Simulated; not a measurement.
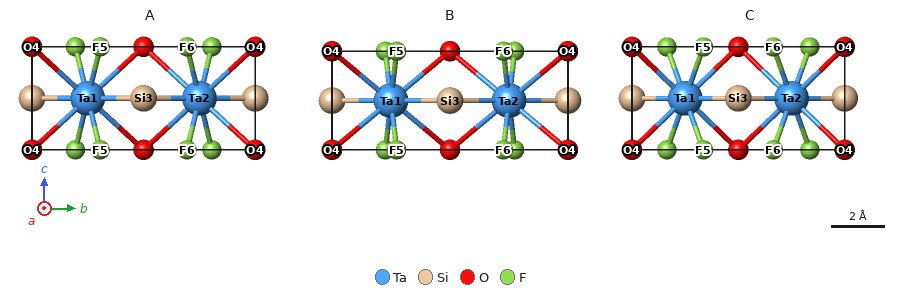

3 geometries from one relaxation of solid Ta2SiOF2 (a generated structure, set up in Cmmm) (coarse preliminary run), in shuffled order. Style: ball-and-stick. Shown: the conventional cell (2 times the calculation's cell), along the a axis. Lengths and directions refer to the drawn axes.

Computed with DFT PBE, scalar-relativistic, plane waves, PAW. (plane-wave cutoff 420 eV; k-point mesh 4 × 4 × 4; occupations gaussian; smearing width 0.1 eV; no spin polarisation; cell and atoms relaxed; force threshold 0.04 eV/Å; at most 70 steps)

**Order the frames from highest to lowest energy.**

C, A, B. They are steps 0, 2, 9, at +283 meV per atom, +55.8 meV per atom relative to the last. The largest moves relative to the cell, 0.56 Å, are those of F5 and F6. F5 goes along −b. Ta and Si and O stay in place. Cell: a 4.881 → 5.297 Å (+8.5 %), b 8.126 → 9.014 Å (+10.9 %), c 3.932 → 3.767 Å (−4.2 %). Volume +15.3 %. Among the contacts that change: Ta1–Si3 2.370 → 2.614 Å, Ta1–Ta2 2.441 → 2.649 Å, Ta1–O4 3.079 → 3.222 Å, Ta1–F5 2.417 → 2.312 Å. Among the angles between lasting bonds that change: Ta1–F6–Ta2 146.5° → 169.3°, Ta1–F6–Ta2 60.7° → 69.9°. The space group stays Cmmm (No. 65). After 7 accepted moves (9 points after the start) the energy has fallen by 283 meV per atom. The largest force component goes from 0.77 to 0.033 eV/Å. The pressure goes from 22.41 to 0.21 GPa. At 2 points the geometry stayed and the basis and grid were re-selected for the new cell (energy shift of 20.8 meV per atom at most each time).

Limits of the set-up: the k-point mesh may be coarse for a cell with partly filled bands.

Timing: the PBE cell relaxation behind this (6 atoms in its input) took 65 s (wall time) on one thread of AMD EPYC (Zen 3), with a peak memory of 0.42 GiB. Launch command: `dft run input.yaml --threads 1 --pin off --max-ram 2560MiB --backend cpu --events-out ev --progress --plain --runs-dir out`. The host was shared, so the time is rough. The program was a development build.
